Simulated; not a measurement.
# Transmission past a defect: Cr wire of staggered 3-rings, divacancy of Cr and Cr, part 2 of 4

Wanted: the relaxed defect and the transmission past it, beside the channels of the perfect wire.

DFT PBE, plane waves, PAW; relaxation of a wire's period (the session's first sound run).

So far. Step 2 (Relaxing the period): The cell's length comes to 3.723 Å with no moment.

### Step 3. The wire at its relaxed period

This step: DFT PBE, plane waves, PAW; channels and complex bands of a perfect wire.

At the relaxed period the Bloch states of the perfect wire are found at each energy: those that move forward count the open channels, and those that decay describe how a disturbance dies away inside the wire itself. An energy step of 0.05 eV is too coarse for the program's thermal average, and saves time.

Contents of input.yaml:

```yaml
crystal:
  lattice:
    - [9.593, 0.0, 0.0]
    - [0.0, 9.219, 0.0]
    - [0.0, 0.0, 3.723240316]
  atoms:
    - { symbol: Cr, position: [0.428961979, 0.627903348, 0.0] }
    - { symbol: Cr, position: [0.428961979, 0.372075928, 0.0] }
    - { symbol: Cr, position: [0.642356304, 0.499989638, 0.0] }
    - { symbol: Cr, position: [0.357643696, 0.499989638, 0.5] }
    - { symbol: Cr, position: [0.571038021, 0.627903348, 0.5] }
    - { symbol: Cr, position: [0.571038021, 0.372075928, 0.5] }
kpoints:
  mp_grid: { grid: [1, 1, 22] }
scf:
  occupations: { method: fermi_dirac, width: 0.05 }
hamiltonian:
  xc: pbe
output:
  transmission:
    e_range: [-1.5, 1.5]
    de: 0.05
    kmesh: [1, 1]
    reduced_basis: true
    leads: [[0, 0]]
basis:
  ecutwfc: "340 eV"
```

Command:

```sh
$ dft run input.yaml --threads 8 --pin off --max-ram 16384MiB --backend cpu --events-out ev --progress --plain --runs-dir out
```

Numbers of over 12 decimals in the logs are rounded to 6 here.

Output:

```text
Warning: basis.ecutwfc = 340 eV is below the records' recommended 420 eV, and the density's cutoff is lower with it unless basis.ecutrho_ratio is high enough to keep the records' density cutoff: compare with a run at a higher cutoff
[...]
Crystal: 6 atoms, lattice volume = 329.275 Å³
Basis set: ecut = 340 eV, 4693 PW (Γ)
Bands: 51, of which v1, the nominal top of the filled ones, is band 42 counted from 1 (41 counted from 0)
Symmetry: 8 space group operations
[...]
k-points: 12 of 22
[...]
SCF iter   1: F=—  HF=-20254.863099 eV  |F-HF|=—  |Δ(HF+E_count)|=         —  Δρ=1.08e-2  dr2=2.89e-1  ethr=1.77e-3  ⟨swp⟩=8.8  Hψ=2578  notcnv=0
[...]
SCF iter   9: F=-20254.796746 eV  HF=-20254.796747 eV  |F-HF|=3.54e-9  |Δ(HF+E_count)|=   1.60e-8  Δρ=2.58e-6  dr2=2.16e-8  ethr=1.19e-10  ⟨swp⟩=6.4  Hψ=1813  notcnv=0
SCF 1 converged in 9 iterations: F = -20254.796746 eV  dr2 = 2.16e-8
[...]
transmission: 5 of 30 steps passed
transmission: 10 of 30 steps passed
[...]
transmission: 30 of 30 steps passed
SCF converged after 9 iterations
Free energy (F): -20254.796746 eV
[...]
Internal energy: -20254.745646 eV  (E = F + TS)
E sigma→0 (E₀):  -20254.771196 eV
Entropy (-TS):   -0.051100 eV (-8.517 meV/atom)
Fermi energy:    1.016987 eV
[...]
--- Band table (eV; the first three rows and the last of 12) ---
  k-point 0: bands = [... 38 lower, 0.4835, 0.5050, 0.8942, 0.9865, 1.2282, 1.5409, 1.6726, 1.7109, ... 5 higher]
  k-point 1: bands = [... 38 lower, 0.4494, 0.4753, 0.9884, 1.0728, 1.1695, 1.5493, 1.6844, 1.7217, ... 5 higher]
  k-point 2: bands = [... 38 lower, 0.4470, 0.4716, 1.0195, 1.1600, 1.2335, 1.5733, 1.7203, 1.7548, ... 5 higher]
  k-point 11: bands = [... 38 lower, 0.3547, 0.3547, 0.3610, 0.3610, 1.3010, 1.3010, 2.4147, 2.4147, ... 5 higher]
--- Transmission ---
  basis      : 627 plane waves across, 5 finite elements along
  points     : 1, standing for a mesh of 1 x 1
  energies   : 61 from -1.500000 to 1.500000 eV about the Fermi level, 0.050000 eV apart; the leads are filled to 0.000000 eV, and channels, transmission and decay are at 0.000000 eV
  crystal 0  : Cr6, at the sites [0, 0], period 3.7232 Å: whole cells are its period
    offset         : up to 0.0000 Å between an atom of the period and one for which it stands
    channels       : 6.000000e0 a spin
    conductance    : none, the energies end too early or step too widely for 300 K: set another output.transmission.e_range or a lower de, or, where they end at an eighth of basis.ecutwfc, a higher one
```

Elapsed: 36 s, on 8 threads of Arm Neoverse V2, shared host; peak memory 2.2 GiB; 3.4 min of CPU time.

Reading the cycles: dr2 is the Hartree energy of the density residual (eV), the measure of convergence; HF is the Harris–Foulkes estimate of the energy, which meets the free energy F at convergence.

Numbers from this step:

- energy at zero smearing: -20254.7712 eV
- channels at the energy nearest the Fermi level, one spin: 6
- band gap: 0 eV

Table of open channels of the lead, one spin by energy, zero at the Fermi level:

| energy (eV) | open channels of the lead, one spin |
| --- | --- |
| -1.400 | 5 |
| -1.200 | 7 |
| -1.000 | 5 |
| -0.800 | 6 |
| -0.600 | 10 |
| -0.400 | 4 |
| -0.200 | 4 |
| 0.000 | 6 |
| 0.200 | 6 |
| 0.400 | 1 |
| 0.600 | 2 |
| 0.800 | 8 |
| 1.000 | 4 |
| 1.200 | 4 |
| 1.400 | 4 |

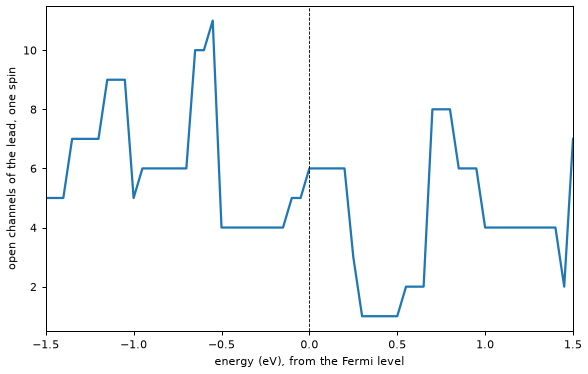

Open channels of the lead, one spin against energy.

The slowest values at each energy, most degenerate partners merged, listed up to 1.5 1/Å. Table of Im kz of the slowest decaying states by energy, zero at the Fermi level:

| energy (eV) | decay 1 (Å⁻¹) | decay 2 (Å⁻¹) | decay 3 (Å⁻¹) | decay 4 (Å⁻¹) |
| --- | --- | --- | --- | --- |
| -1.500 | 0.154 | 0.173 | 0.176 | 0.547 |
| -1.000 | 0.0811 | 0.104 | 0.113 | 0.308 |
| -0.500 | 0.0342 | 0.0447 | 0.0860 | 0.103 |
| 0.000 | 0.233 | 0.291 | 0.291 | 0.549 |
| 0.500 | 0.0674 | 0.0686 | 0.113 | 0.144 |
| 1.000 | 0.0109 | 0.0205 | 0.144 | 0.162 |
| 1.500 | 0.0773 | 0.129 | 0.164 | 0.177 |

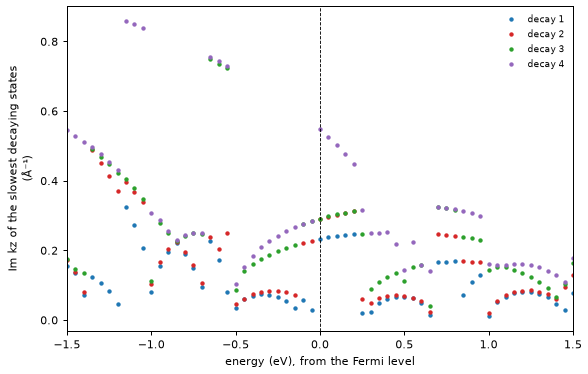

Im kz of the slowest decaying states against energy.

At the computed energy nearest the Fermi level there are 6 channels a spin.

### Step 4. Relaxing the junction

This step: DFT PBE, plane waves, PAW; relaxation of a junction in a wire, ends held.

System of this step: Cr wire of staggered 3-rings, divacancy of Cr and Cr. The cell holds 40 atoms: 40 Cr. Its edges and angles: a = 9.593 Å, b = 9.219 Å, c = 26.063 Å, α = 90.0°, β = 90.0°, γ = 90.0°. Regions: held atoms, 24 atoms (24 Cr); free atoms, 16 atoms (16 Cr). Vacuum lies along a and b. The structure's axis is c.

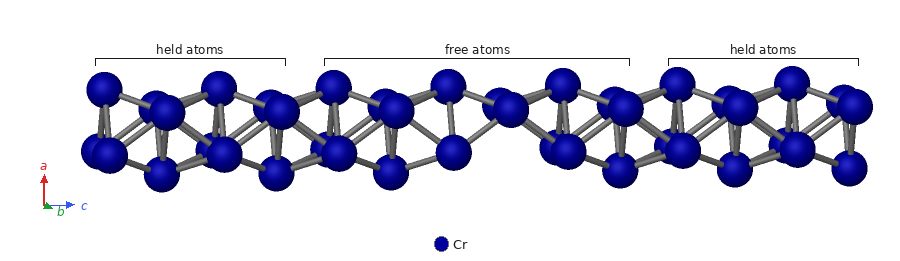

The cell of this step (chromium blue).

16 atoms at the defect are free to relax, while 24 stay where the perfect wire has them, so that the ends still repeat as a lead. The cutoff is set under the files' recommended one to save time.

Contents of input.yaml:

```yaml
crystal:
  lattice:
    - [9.593, 0.0, 0.0]
    - [0.0, 9.219, 0.0]
    - [0.0, 0.0, 26.0626822119]
  atoms:
    - { symbol: Cr, position: [0.428961979, 0.627903348, 0.0] }
    - { symbol: Cr, position: [0.428961979, 0.372075928, 0.0] }
    - { symbol: Cr, position: [0.642356304, 0.499989638, 0.0] }
    - { symbol: Cr, position: [0.357643696, 0.499989638, 0.071428571] }
    - { symbol: Cr, position: [0.571038021, 0.627903348, 0.071428571] }
    - { symbol: Cr, position: [0.571038021, 0.372075928, 0.071428571] }
    - { symbol: Cr, position: [0.428961979, 0.627903348, 0.142857143] }
    - { symbol: Cr, position: [0.428961979, 0.372075928, 0.142857143] }
    - { symbol: Cr, position: [0.642356304, 0.499989638, 0.142857143] }
    - { symbol: Cr, position: [0.357643696, 0.499989638, 0.214285714] }
    - { symbol: Cr, position: [0.571038021, 0.627903348, 0.214285714] }
    - { symbol: Cr, position: [0.571038021, 0.372075928, 0.214285714] }
    - { symbol: Cr, position: [0.428961979, 0.627903348, 0.285714286] }
    - { symbol: Cr, position: [0.428961979, 0.372075928, 0.285714286] }
    - { symbol: Cr, position: [0.642356304, 0.499989638, 0.285714286] }
    - { symbol: Cr, position: [0.357643696, 0.499989638, 0.357142857] }
    - { symbol: Cr, position: [0.571038021, 0.627903348, 0.357142857] }
    - { symbol: Cr, position: [0.571038021, 0.372075928, 0.357142857] }
    - { symbol: Cr, position: [0.428961979, 0.627903348, 0.428571429] }
    - { symbol: Cr, position: [0.642356304, 0.499989638, 0.428571429] }
    - { symbol: Cr, position: [0.571038021, 0.627903348, 0.5] }
    - { symbol: Cr, position: [0.571038021, 0.372075928, 0.5] }
    - { symbol: Cr, position: [0.428961979, 0.627903348, 0.571428571] }
    - { symbol: Cr, position: [0.428961979, 0.372075928, 0.571428571] }
    - { symbol: Cr, position: [0.642356304, 0.499989638, 0.571428571] }
    - { symbol: Cr, position: [0.357643696, 0.499989638, 0.642857143] }
    - { symbol: Cr, position: [0.571038021, 0.627903348, 0.642857143] }
    - { symbol: Cr, position: [0.571038021, 0.372075928, 0.642857143] }
    - { symbol: Cr, position: [0.428961979, 0.627903348, 0.714285714] }
    - { symbol: Cr, position: [0.428961979, 0.372075928, 0.714285714] }
    - { symbol: Cr, position: [0.642356304, 0.499989638, 0.714285714] }
    - { symbol: Cr, position: [0.357643696, 0.499989638, 0.785714286] }
    - { symbol: Cr, position: [0.571038021, 0.627903348, 0.785714286] }
    - { symbol: Cr, position: [0.571038021, 0.372075928, 0.785714286] }
    - { symbol: Cr, position: [0.428961979, 0.627903348, 0.857142857] }
    - { symbol: Cr, position: [0.428961979, 0.372075928, 0.857142857] }
    - { symbol: Cr, position: [0.642356304, 0.499989638, 0.857142857] }
    - { symbol: Cr, position: [0.357643696, 0.499989638, 0.928571429] }
    - { symbol: Cr, position: [0.571038021, 0.627903348, 0.928571429] }
    - { symbol: Cr, position: [0.571038021, 0.372075928, 0.928571429] }
kpoints:
  mp_grid: { grid: [1, 1, 1] }
scf:
  occupations: { method: fermi_dirac, width: 0.1 }
hamiltonian:
  xc: pbe
relax:
  constraints:
    - { sites: [0, 1, 2, 3, 4, 5, 6, 7, 8, 9, 10, 11, 28, 29, 30, 31, 32, 33, 34, 35, 36, 37, 38, 39] }
  f_tol: 0.07
  max_steps: 30
basis:
  ecutwfc: "340 eV"
```

Output:

```text
[...]
Crystal: 40 atoms, lattice volume = 2304.928 Å³
Basis set: ecut = 340 eV, 32697 PW (Γ), exchange–correlation on 120×120×320 points (8 copies of the dense FFT grid, shifted against one another)
Bands: 336, of which v1, the nominal top of the filled ones, is band 280 counted from 1 (279 counted from 0)
Symmetry: 1 space group operations
[...]
k-points: 1
[...]
SCF iter   1: F=—  HF=-135027.921978 eV  |F-HF|=—  |Δ(HF+E_count)|=         —  Δρ=1.11e-2  dr2=4.30e0  ethr=1.77e-3  ⟨swp⟩=9.0  Hψ=1416  notcnv=0
[...]
SCF iter   8: F=-135027.490875 eV  HF=-135027.490911 eV  |F-HF|=3.59e-5  |Δ(HF+E_count)|=   1.93e-6  Δρ=3.65e-5  dr2=5.00e-5  ethr=1.79e-8  ⟨swp⟩=3.0  Hψ=994  notcnv=0
SCF 1 converged in 8 iterations: F = -135027.490875 eV  dr2 = 5.00e-5
[...]
relax step   1: F+E_penalty+E_count = -135027.49087513 eV  Δ(F+E_penalty+E_count) = +0.000e0 eV  max|allowed force component| = 9.945e-1 eV/Å  Δτ_max = 0.0000 Å  (8 SCF iters, dr2 threshold 1.00e-4 eV, accepted)
[...]
SCF iter   1: F=—  HF=-135028.023614 eV  |F-HF|=—  |Δ(HF+E_count)|=         —  Δρ=9.52e-3  dr2=4.92e0  ethr=7.80e-4  ⟨swp⟩=1.0  Hψ=1006  notcnv=0
eigensolver tolerance schedule calibrated: the retry pair's looser diagonalisation under-reported the residual by θ = 0.11 (0.19/decade); ethr = c·dr2/N_el runs at the constant in force after the calibration composes with the one it found (an armed cap, an earlier calibration), c = 2.9e-2
[...]
SCF iter   2: F=—  HF=-135027.896216 eV  |F-HF|=—  |Δ(HF+E_count)|=   1.27e-1  Δρ=5.33e-3  dr2=7.91e-1  ethr=2.52e-4  ⟨swp⟩=3.0  Hψ=627  notcnv=0
[...]
SCF iter   8: F=-135027.872673 eV  HF=-135027.872678 eV  |F-HF|=4.23e-6  |Δ(HF+E_count)|=   9.39e-6  Δρ=1.52e-5  dr2=9.70e-6  ethr=3.17e-9  ⟨swp⟩=4.0  Hψ=773  notcnv=0
SCF 2 converged in 8 iterations: F = -135027.872673 eV  dr2 = 9.70e-6
[...]
relax step   2: F+E_penalty+E_count = -135027.87267330 eV  Δ(F+E_penalty+E_count) = -3.818e-1 eV  max|allowed force component| = 8.598e-1 eV/Å  Δτ_max = 0.1057 Å  (8 SCF iters, dr2 threshold 6.18e-5 eV, accepted)
[...]
SCF iter   8: F=-135028.583227 eV  HF=-135028.583241 eV  |F-HF|=1.39e-5  |Δ(HF+E_count)|=   2.65e-5  Δρ=2.78e-5  dr2=2.64e-5  ethr=8.25e-9  ⟨swp⟩=3.0  Hψ=1029  notcnv=0
SCF 3 converged in 8 iterations: F = -135028.583227 eV  dr2 = 2.64e-5
[...]
relax step   3: F+E_penalty+E_count = -135028.58322681 eV  Δ(F+E_penalty+E_count) = -7.106e-1 eV  max|allowed force component| = 9.210e-1 eV/Å  Δτ_max = 0.1950 Å  (8 SCF iters, dr2 threshold 4.62e-5 eV, accepted)
[... from here on, the SCF cycles and remarks between the steps are left out ...]
relax step   4: F+E_penalty+E_count = -135029.17559704 eV  Δ(F+E_penalty+E_count) = -5.924e-1 eV  max|allowed force component| = 7.198e-1 eV/Å  Δτ_max = 0.1950 Å  (8 SCF iters, dr2 threshold 1.00e-4 eV, accepted)
relax step   5: F+E_penalty+E_count = -135029.47016112 eV  Δ(F+E_penalty+E_count) = -2.946e-1 eV  max|allowed force component| = 6.549e-1 eV/Å  Δτ_max = 0.1684 Å  (8 SCF iters, dr2 threshold 1.00e-4 eV, accepted)
relax step   6: F+E_penalty+E_count = -135029.62654594 eV  Δ(F+E_penalty+E_count) = -1.564e-1 eV  max|allowed force component| = 4.132e-1 eV/Å  Δτ_max = 0.1899 Å  (8 SCF iters, dr2 threshold 1.00e-4 eV, accepted)
relax step   7: F+E_penalty+E_count = -135029.72006444 eV  Δ(F+E_penalty+E_count) = -9.352e-2 eV  max|allowed force component| = 2.421e-1 eV/Å  Δτ_max = 0.0935 Å  (8 SCF iters, dr2 threshold 6.80e-5 eV, accepted)
relax step   8: F+E_penalty+E_count = -135029.85882904 eV  Δ(F+E_penalty+E_count) = -1.388e-1 eV  max|allowed force component| = 5.304e-1 eV/Å  Δτ_max = 0.1948 Å  (9 SCF iters, dr2 threshold 2.01e-5 eV, accepted)
relax step   9: F+E_penalty+E_count = -135029.96697792 eV  Δ(F+E_penalty+E_count) = -1.081e-1 eV  max|allowed force component| = 3.581e-1 eV/Å  Δτ_max = 0.0871 Å  (7 SCF iters, dr2 threshold 9.65e-5 eV, accepted)
relax step  10: F+E_penalty+E_count = -135030.18395752 eV  Δ(F+E_penalty+E_count) = -2.170e-1 eV  max|allowed force component| = 2.684e-1 eV/Å  Δτ_max = 0.1950 Å  (9 SCF iters, dr2 threshold 5.84e-5 eV, accepted)
relax step  11: F+E_penalty+E_count = -135030.22005698 eV  Δ(F+E_penalty+E_count) = -3.610e-2 eV  max|allowed force component| = 5.545e-1 eV/Å  Δτ_max = 0.1972 Å  (10 SCF iters, dr2 threshold 3.28e-5 eV, accepted)
relax step  12: F+E_penalty+E_count = -135030.26345298 eV  Δ(F+E_penalty+E_count) = -4.340e-2 eV  max|allowed force component| = 4.705e-1 eV/Å  Δτ_max = 0.0810 Å  (8 SCF iters, dr2 threshold 1.00e-4 eV, accepted)
relax step  13: F+E_penalty+E_count = -135030.43147448 eV  Δ(F+E_penalty+E_count) = -1.680e-1 eV  max|allowed force component| = 2.985e-1 eV/Å  Δτ_max = 0.2000 Å  (8 SCF iters, dr2 threshold 1.00e-4 eV, accepted)
relax step  14: F+E_penalty+E_count = -135030.50141772 eV  Δ(F+E_penalty+E_count) = -6.994e-2 eV  max|allowed force component| = 3.007e-1 eV/Å  Δτ_max = 0.1915 Å  (9 SCF iters, dr2 threshold 3.59e-5 eV, accepted)
relax step  15: F+E_penalty+E_count = -135030.53264984 eV  Δ(F+E_penalty+E_count) = -3.123e-2 eV  max|allowed force component| = 2.526e-1 eV/Å  Δτ_max = 0.0582 Å  (8 SCF iters, dr2 threshold 3.64e-5 eV, accepted)
relax step  16: F+E_penalty+E_count = -135030.55854551 eV  Δ(F+E_penalty+E_count) = -2.590e-2 eV  max|allowed force component| = 1.453e-1 eV/Å  Δτ_max = 0.0672 Å  (8 SCF iters, dr2 threshold 4.50e-5 eV, accepted)
relax step  17: F+E_penalty+E_count = -135030.57042604 eV  Δ(F+E_penalty+E_count) = -1.188e-2 eV  max|allowed force component| = 9.075e-2 eV/Å  Δτ_max = 0.0687 Å  (9 SCF iters, dr2 threshold 6.99e-6 eV, accepted)
relax step  18: F+E_penalty+E_count = -135030.57464392 eV  Δ(F+E_penalty+E_count) = -4.218e-3 eV  max|allowed force component| = 8.016e-2 eV/Å  Δτ_max = 0.0478 Å  (11 SCF iters, accepted)
SCF iter   1: F=—  HF=-135030.589811 eV  |F-HF|=—  |Δ(HF+E_count)|=         —  Δρ=2.66e-3  dr2=3.20e-1  ethr=4.92e-4  ⟨swp⟩=3.0  Hψ=602  notcnv=0
[...]
SCF iter  10: F=-135030.577045 eV  HF=-135030.577045 eV  |F-HF|=2.91e-9  |Δ(HF+E_count)|=   3.49e-8  Δρ=7.14e-7  dr2=1.76e-8  ethr=1.79e-11  ⟨swp⟩=5.0  Hψ=1042  notcnv=0
SCF 19 converged in 10 iterations: F = -135030.577045 eV  dr2 = 1.76e-8
relax step  19: F+E_penalty+E_count = -135030.57704506 eV  Δ(F+E_penalty+E_count) = -2.401e-3 eV  max|allowed force component| = 4.074e-2 eV/Å  Δτ_max = 0.0241 Å  (10 SCF iters, accepted)
SCF converged after 10 iterations
Free energy (F): -135030.577045 eV
[...]
Internal energy: -135029.073038 eV  (E = F + TS)
E sigma→0 (E₀):  -135029.825041 eV
Entropy (-TS):   -1.504008 eV (-37.600 meV/atom)
Fermi energy:    0.932526 eV
[...]
--- Forces (eV/Å), atoms counted from 1 ---
  atom   1  Cr     0.00865905     0.01261486     0.08402672
  atom   2  Cr    -0.02534703    -0.01321199     0.09314131
  atom   3  Cr    -0.05223821     0.01456530    -0.09301314
  atom   4  Cr     0.08330743    -0.02159896    -0.15843817
  atom   5  Cr     0.00669913     0.07128393     0.09812574
  atom   6  Cr    -0.02218672    -0.02862295     0.07878012
  atom   7  Cr     0.15773346     0.08214568     0.20993088
  atom   8  Cr     0.13129565    -0.08933762     0.18038422
  atom   9  Cr    -0.13493774     0.07335633     0.05658165
  atom  10  Cr    -0.25249545     0.05606519     0.15077446
  atom  11  Cr    -0.07935538    -0.66584458     0.29151752
  atom  12  Cr     0.10976541     0.52287667     0.28882040
  atom  13  Cr     0.00979475     0.00339141    -0.02614796
  atom  14  Cr     0.02158333     0.01279770     0.02053891
  atom  15  Cr    -0.00672843    -0.02285957    -0.00165867
  atom  16  Cr     0.02319276     0.01003951     0.02201683
  atom  17  Cr    -0.00594479     0.03122532    -0.00600036
  atom  18  Cr     0.00546497    -0.04074014    -0.01063376
  atom  19  Cr    -0.01019735     0.02740166     0.00909846
  atom  20  Cr    -0.01063800     0.00169092    -0.00881808
  atom  21  Cr    -0.01914376     0.00827478    -0.03025509
  atom  22  Cr     0.01891021    -0.01575099     0.01975698
  atom  23  Cr    -0.00926389    -0.00555313     0.01994136
  atom  24  Cr     0.01646407     0.01360135    -0.00643886
  atom  25  Cr    -0.00388881    -0.02873684    -0.01427701
  atom  26  Cr     0.00132827    -0.00134171    -0.00916377
  atom  27  Cr    -0.01351145     0.01070648    -0.00336038
  atom  28  Cr     0.00071974    -0.01746527     0.00816915
  atom  29  Cr     0.44756501    -0.28563766    -0.26927109
  atom  30  Cr    -0.07382143    -0.05105143    -0.52498730
  atom  31  Cr    -0.39366993     0.16594666    -0.16638551
  atom  32  Cr     0.02809497     0.13461571    -0.07142807
  atom  33  Cr    -0.04426703    -0.04589251     0.09537380
  atom  34  Cr     0.07987060     0.12333297    -0.17802266
  atom  35  Cr    -0.07445081     0.01213424    -0.12976538
  atom  36  Cr     0.03552317     0.05361205     0.17706907
  atom  37  Cr     0.07399379    -0.02207940    -0.13070243
  atom  38  Cr    -0.00548684    -0.00306776    -0.11550515
  atom  39  Cr    -0.02183834    -0.07317642     0.08778560
  atom  40  Cr    -0.00036772    -0.00976216    -0.03758000
  max |Σ_I F_I| component: 1.87e-4 eV/Å
--- Relaxed structure (19 steps of the walk, 19 accepted, 0 SCFs on fresh bases) ---
  F+E_penalty+E_count = -135030.57704506 eV   max|allowed force component| = 4.074e-2 eV/Å
  atoms:
    - { symbol: Cr, position: [0.428961979, 0.627903348, 0.0] }
    - { symbol: Cr, position: [0.428961979, 0.372075928, 0.0] }
    - { symbol: Cr, position: [0.642356304, 0.499989638, 0.0] }
    - { symbol: Cr, position: [0.357643696, 0.499989638, 0.071428571] }
    - { symbol: Cr, position: [0.571038021, 0.627903348, 0.071428571] }
    - { symbol: Cr, position: [0.571038021, 0.372075928, 0.071428571] }
    - { symbol: Cr, position: [0.428961979, 0.627903348, 0.142857143] }
    - { symbol: Cr, position: [0.428961979, 0.372075928, 0.142857143] }
    - { symbol: Cr, position: [0.642356304, 0.499989638, 0.142857143] }
    - { symbol: Cr, position: [0.357643696, 0.499989638, 0.214285714] }
    - { symbol: Cr, position: [0.571038021, 0.627903348, 0.214285714] }
    - { symbol: Cr, position: [0.571038021, 0.372075928, 0.214285714] }
    - { symbol: Cr, position: [0.421957, 0.633256, 0.285025] }
    - { symbol: Cr, position: [0.427800, 0.362416, 0.282609] }
    - { symbol: Cr, position: [0.593603, 0.500151, 0.304246] }
    - { symbol: Cr, position: [0.345573, 0.501202, 0.357799] }
    - { symbol: Cr, position: [0.493755, 0.632891, 0.384953] }
    - { symbol: Cr, position: [0.527470, 0.363323, 0.381418] }
    - { symbol: Cr, position: [0.415623, 0.504386, 0.462594] }
    - { symbol: Cr, position: [0.664413, 0.495854, 0.415082] }
    - { symbol: Cr, position: [0.573382, 0.639001, 0.495136] }
    - { symbol: Cr, position: [0.572483, 0.365543, 0.482091] }
    - { symbol: Cr, position: [0.417148, 0.619293, 0.552819] }
    - { symbol: Cr, position: [0.438932, 0.394042, 0.563780] }
    - { symbol: Cr, position: [0.644780, 0.479971, 0.556545] }
    - { symbol: Cr, position: [0.352994, 0.505263, 0.643318] }
    - { symbol: Cr, position: [0.555304, 0.601075, 0.631675] }
    - { symbol: Cr, position: [0.574533, 0.368777, 0.643852] }
    - { symbol: Cr, position: [0.428961979, 0.627903348, 0.714285714] }
    - { symbol: Cr, position: [0.428961979, 0.372075928, 0.714285714] }
    - { symbol: Cr, position: [0.642356304, 0.499989638, 0.714285714] }
    - { symbol: Cr, position: [0.357643696, 0.499989638, 0.785714] }
    - { symbol: Cr, position: [0.571038021, 0.627903348, 0.785714] }
    - { symbol: Cr, position: [0.571038021, 0.372075928, 0.785714] }
    - { symbol: Cr, position: [0.428961979, 0.627903348, 0.857142857] }
    - { symbol: Cr, position: [0.428961979, 0.372075928, 0.857142857] }
    - { symbol: Cr, position: [0.642356304, 0.499989638, 0.857142857] }
    - { symbol: Cr, position: [0.357643696, 0.499989638, 0.928571429] }
    - { symbol: Cr, position: [0.571038021, 0.627903348, 0.928571429] }
    - { symbol: Cr, position: [0.571038021, 0.372075928, 0.928571429] }
```

Elapsed: 1.9 min, on 8 threads; peak memory 1.9 GiB.

This run has no spin polarisation, although Cr can carry a moment.

(Continued in part 3 of 4.)

[Logs are printed without paths, hosts, clocks, repeated set-up lines and the standing remarks that a program may print on its own settings, such as how far it seeks lower states.]

[Hosts, paths, dates, database ids (printed as entryN), source tags and the programs' standing remarks are cut or masked in the printed files.]
